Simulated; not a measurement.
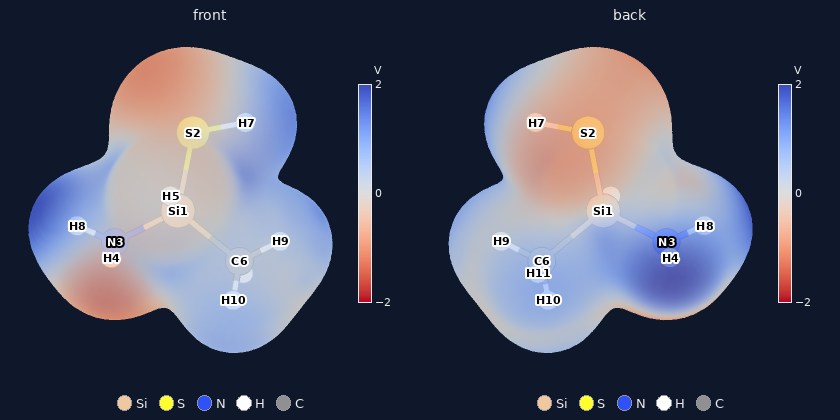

*CH7NSSi. The electrostatic potential painted on the density surface at 0.002 e/bohr³, seen from the front and from behind; the colour scale runs from red (negative) to blue (positive).*

The reactant side of a reaction path; geometry: PBE0-D4/def2-TZVP.

All numbers below come from RKS PBE0-D4/def2-TZVPP.

```xyz
11

Si    0.4974   -0.0588   -0.1471
S     0.0198   -1.1207   -1.9649
N     0.6147    1.6189   -0.4716
H    -0.2010    2.1370   -0.7580
H     1.8342   -0.4959    0.3321
C    -0.8166   -0.3847    1.1276
H    -0.1233   -2.3194   -1.3741
H     1.4430    1.9809   -0.9164
H    -0.9158   -1.4552    1.3222
H    -0.5658    0.1157    2.0663
H    -1.7868   -0.0177    0.7837
```

### Where is the surface potential most negative and most positive?

The most negative region (about −1.1 V) lies over N3, the most positive (about +1.9 V) over H4 and H8. N3 is a likely acceptor of a hydrogen bond.

A run of the PBE0-D4/def2-TZVPP calculation behind this (11 atoms in its input) took 2 s (wall time) on 4 threads of Arm Neoverse V2. The command was `dft run in.yaml --threads 4 --pin off --events-out ev --progress --plain --max-ram 9574MiB`. The host was shared with other jobs. The program was a development build.
